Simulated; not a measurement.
Single-point calculation, with input and output: YbPd₂Si₂

System: YbPd₂Si₂ (I4/mmm, 25 atoms in the cell).
Method: DFT, PBEsol, plane waves, PAW, Ueff = 30 eV on Pd g.

The structure was built on a prototype by a generator; it need not be a known phase.

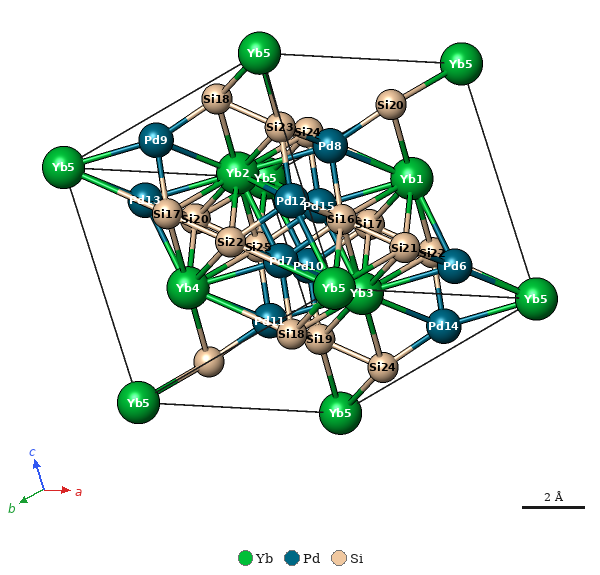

**Figure 1.** The input geometry (ball-and-stick view of the cell of the calculation, seen at an oblique angle; atoms are numbered from 1 in the order of the input). An atom can appear more than once, as a periodic image.

## Input
```yaml
crystal:
  lattice:
    - [-6.1327571875, -2.0442523958, 4.9634333043]
    - [-2.0442523958, 6.1327571875, -4.9634333043]
    - [2.0442523958, -6.1327571875, -4.9634333043]
  atoms:
    - { symbol: Yb, position: [0.8, 0.2, 0.6] }
    - { symbol: Yb, position: [0.4, 0.6, 0.8] }
    - { symbol: Yb, position: [0.6, 0.4, 0.2] }
    - { symbol: Yb, position: [0.2, 0.8, 0.4] }
    - { symbol: Yb, position: [1.0, 1.0, 1.0] }
    - { symbol: Pd, position: [0.7, 0.05, 0.15] }
    - { symbol: Pd, position: [0.3, 0.45, 0.35] }
    - { symbol: Pd, position: [0.5, 0.25, 0.75] }
    - { symbol: Pd, position: [0.1, 0.65, 0.95] }
    - { symbol: Pd, position: [0.9, 0.85, 0.55] }
    - { symbol: Pd, position: [0.5, 0.75, 0.25] }
    - { symbol: Pd, position: [0.1, 0.15, 0.45] }
    - { symbol: Pd, position: [0.3, 0.95, 0.85] }
    - { symbol: Pd, position: [0.9, 0.35, 0.05] }
    - { symbol: Pd, position: [0.7, 0.55, 0.65] }
    - { symbol: Si, position: [0.4, 0.2168360164, 0.4168360164] }
    - { symbol: Si, position: [1.0, 0.6168360164, 0.6168360164] }
    - { symbol: Si, position: [0.2, 0.4168360164, 0.0168360164] }
    - { symbol: Si, position: [0.8, 0.8168360164, 0.2168360164] }
    - { symbol: Si, position: [0.6, 0.0168360164, 0.8168360164] }
    - { symbol: Si, position: [0.4, 0.9831639836, 0.1831639836] }
    - { symbol: Si, position: [0.0, 0.3831639836, 0.3831639836] }
    - { symbol: Si, position: [0.2, 0.1831639836, 0.7831639836] }
    - { symbol: Si, position: [0.8, 0.5831639836, 0.9831639836] }
    - { symbol: Si, position: [0.6, 0.7831639836, 0.5831639836] }
basis:
  ecutwfc: 420
  xc_grid: 2
kpoints:
  mp_grid: { grid: [3, 3, 3], shift: [0.0, 0.0, 0.0] }
hamiltonian:
  xc: pbesol
  hubbard: { sites: [{ species: Pd, l: g, u_eff: 30.0 }] }
scf:
  occupations: { method: gaussian, width: 0.05 }
  max_iter: 80
output:
  forces: true
  eigenvalues: true
  stress: true
```

Hardware: 8 threads of Arm Neoverse V1, 24 GiB of memory available, shared host.

Launched with:
```bash
dft run input.yaml --threads 8 --pin off --max-ram 14336MiB --backend cpu --events-out ev --progress --plain --runs-dir out
```

## Log
```
Error: YAML parse error: error: line 39 column 12: hamiltonian.hubbard: unknown variant `g`, expected one of `s`, `p`, `d`, `f`
  --> <input>:39:12
   |
37 | hamiltonian:
38 |   xc: pbesol
39 |   hubbard: { sites: [{ species: Pd, l: g, u_eff: 30.0 }] }
   |            ^ hamiltonian.hubbard: unknown variant `g`, expected one of `s`, `p`, `d`, `f`
40 | scf:
41 |   occupations: { method: gaussian, width: 0.05 }
   |
```

## What the run reported

```json
{"quantity": "outcome", "value": "refused by the program"}
{"quantity": "space group (tolerance 0.01 Å)", "value": "I4/mmm (139)"}
```

The input was spoiled on purpose: a U on a shell that isn't there (`hamiltonian.hubbard`). The program refused the input: “YAML parse error: error: line 39 column 12: hamiltonian.hubbard: unknown variant `g`, expected one of `s`, `p`, `d`, `f` --> <input>:39:12 | 37 | hamiltonian: 38 | xc: pbesol 39 | hubbard: { sites: [{ species: Pd, l: g, u_eff: 30.0 }] } | ^ hamiltonian.hubbard: unknown variant `g`, expected one of `s`, `p`, `d`, `f` …”

The run behind this (25 atoms in its input) lasted 0.02 s of wall time on 8 threads of Arm Neoverse V1. The machine was shared, and the program was a development build.
